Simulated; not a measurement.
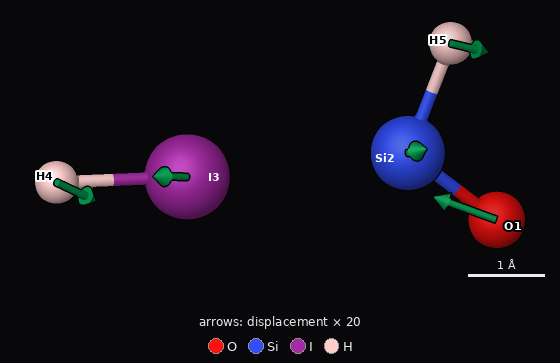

This is a relaxation of SiH$_{2}$OI (charge −1). The starting structure is drawn; green arrows show the displacements, 20 times their true length. The two geometries are superimposed by the best rigid fit.

A ball-and-stick model, seen at a tilt.

It is one of the separated reactants of a reaction.

Theory: RKS PBE0-D4/def2-TZVPD. (force threshold 0.005 eV/Å; at most 200 steps)

Question: What did the optimiser do to the structure, and how much energy did it gain?

Answer: O1 moves most after the best rigid fit: 0.047 Å. By element the largest moves are O 0.047 Å, H 0.041 Å, I 0.034 Å, Si 0.021 Å. Among the contacts that change: I3–H4 1.812 → 1.749 Å, O1–Si2 1.597 → 1.552 Å, Si2–I3 3.036 → 3.074 Å, Si2–H5 1.591 → 1.580 Å. After 10 geometry steps the energy has fallen by 1.42 kcal/mol. The largest force component goes from 1.7 to 0.0029 eV/Å.

Time and hardware: the PBE0-D4/def2-TZVPD run behind this (5 atoms in its input) needed 44 s on 2 threads of Arm Neoverse V1. The host was shared, so the time is rough. The program was a development build.
